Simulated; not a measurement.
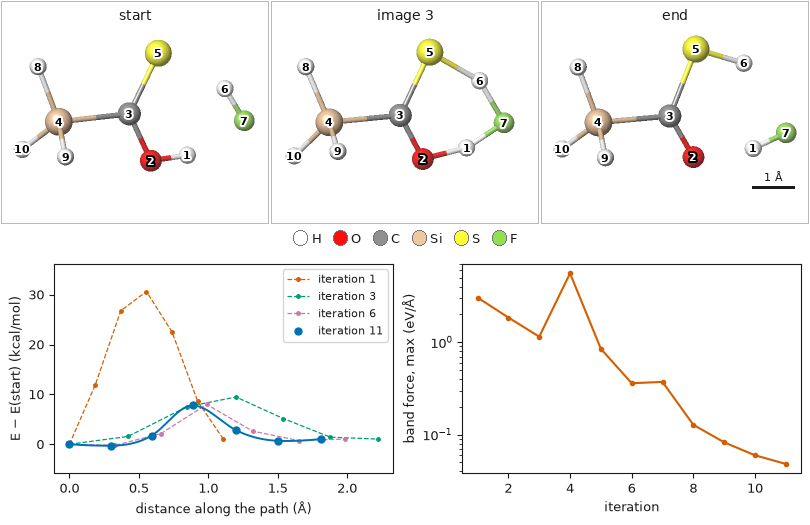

A nudged-elastic-band calculation for CH5FOSSi. Images are numbered from 0 (start) to 6 (end). The plot follows the band through its iterations. A ball-and-stick model, seen at a tilt.

Method: RKS PBE0-D4/def2-SVP. Settings: 5 movable images; climbing image.

> How did the profile develop, and is the result final?

The run is converged, with reservations. The band converged in 11 iterations. The largest component of the band force went from 3 to 0.048 eV/Å. The climbing image converged on the top of the path. The largest force component is 0.33 eV/Å at the start and 0.28 eV/Å at the end; unless such forces sit on atoms held in place, that end is no minimum, and the barrier measured from it can be far off. The first iteration put the highest image at 30.6 kcal/mol. Relative to the start the highest point is image 3 at +7.8 kcal/mol and the end lies at +1.0 kcal/mol, but the profile dips to −0.3 kcal/mol at image 1 on the way, so an end point isn't at the bottom of its valley along this path.

The run took 5 min on 4 threads of Intel Xeon @ 2.50GHz (shared host).
